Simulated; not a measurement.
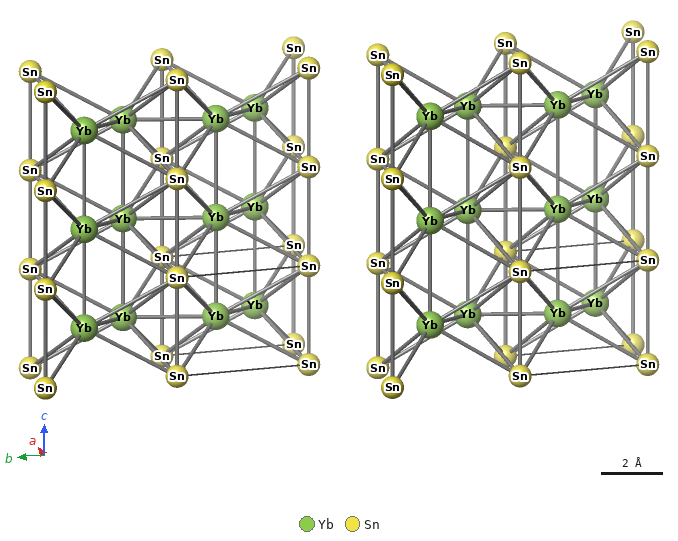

Two geometries of a crystal of Yb$_{2}$Sn (a generated structure, set up in P6/mmm) (coarse preliminary run), drawn at one scale. One is the start of a relaxation, the other its converged end. The picture is a ball-and-stick view of the cell of the calculation, repeated 1 × 2 × 3 with one cell outlined, seen from a free direction.

Theory: DFT PBE, scalar-relativistic, plane waves, PAW. Set-up: plane-wave cutoff 420 eV; k-point mesh 6 × 6 × 6; occupations gaussian; smearing width 0.1 eV; no spin polarisation; cell and atoms relaxed; force threshold 0.04 eV/Å; at most 70 steps.

Which one is relaxed?

The left one is the relaxed one. The atoms keep their places relative to the cell (all moves are under 0.005 Å). Cell: a = b 5.201 → 5.366 Å (+3.2 %), c 3.492 → 3.308 Å (−5.3 %). Volume +0.8 %. Among the contacts that change: Yb–Yb 3.492 → 3.308 Å, Sn–Sn 3.492 → 3.308 Å, Yb–Yb 3.003 → 3.098 Å, Sn–Yb 3.474 → 3.512 Å. The space group stays P6/mmm (No. 191). Over 2 accepted moves (4 points after the start) the energy falls by 0.105 eV per cell of the calculation. All forces vanish by symmetry, so only the cell relaxes. Pressure: −0.03 GPa at the start and 0.07 GPa at the end. The line search rejected the trial step at point 2 of the run. The SCF was repeated once at an unchanged geometry on a basis and grid sized afresh for the cell, which shifted the energy by 0.3 meV per cell of the calculation at most. The run took 61 s on 1 thread of Intel(R) Xeon(R) Processor @ 2.50GHz (Skylake/Cascade Lake) (shared host), peak memory 0.43 GiB.

Limits of the set-up: 4f states are treated without a Hubbard U.
